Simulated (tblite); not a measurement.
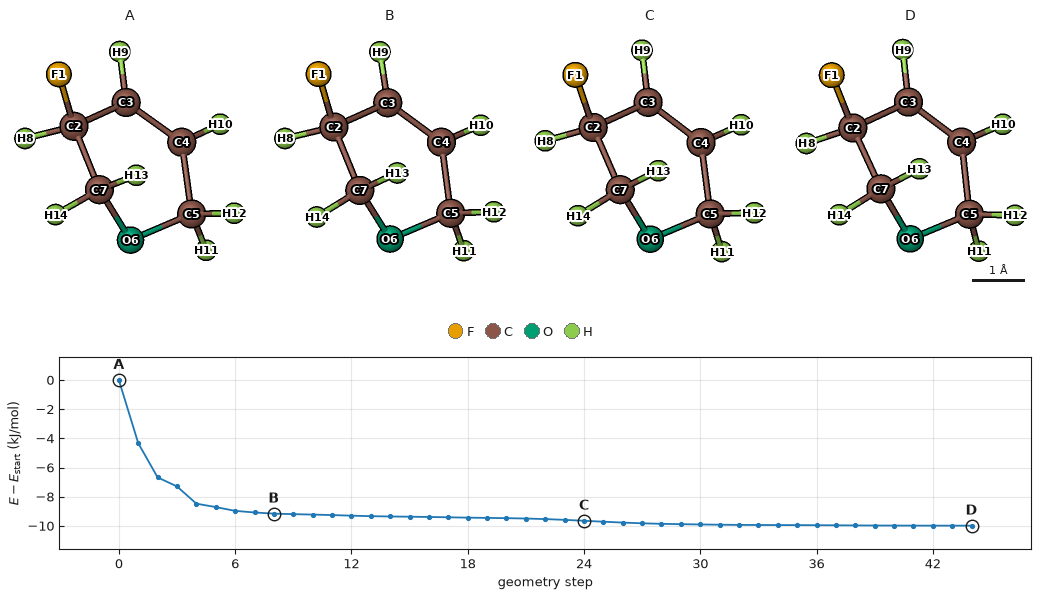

Frames of a relaxation of C5H7FO, marked on the history of the run. The picture is a ball-and-stick view, seen from a free direction.

Method: GFN2-xTB geometry optimisation, gas phase in tblite. 

### Describe the path.

The energy falls by 9.98 kJ/mol in 44 geometry steps. The largest move after the best rigid fit is that of F1, 0.16 Å. By element the largest moves are F 0.16 Å, H 0.15 Å, C 0.05 Å, O 0.05 Å. Among the contacts that change: O6–C7 1.438 → 1.404 Å, C3–C4 1.354 → 1.323 Å, F1–C2 1.367 → 1.383 Å, C7–H13 1.084 → 1.100 Å. Bond angles that change, for instance: C2–C7–H13 111.5° → 108.6°, H13–C7–H14 106.6° → 109.2°, C3–C2–H8 108.3° → 110.9°. From step 0 to 8: H14 moves most (0.06 Å), energy −9.16 kJ/mol. From step 8 to 24: H9 moves most (0.08 Å), energy −0.49 kJ/mol. From step 24 to 44: F1 moves most (0.08 Å), energy −0.34 kJ/mol.

The GFN2-xTB geometry optimisation behind this (14 atoms in its input) took 0.21 s on one thread of Arm Neoverse V1, with a peak memory of 0.18 GiB. The host was shared with other jobs, which can slow a run.
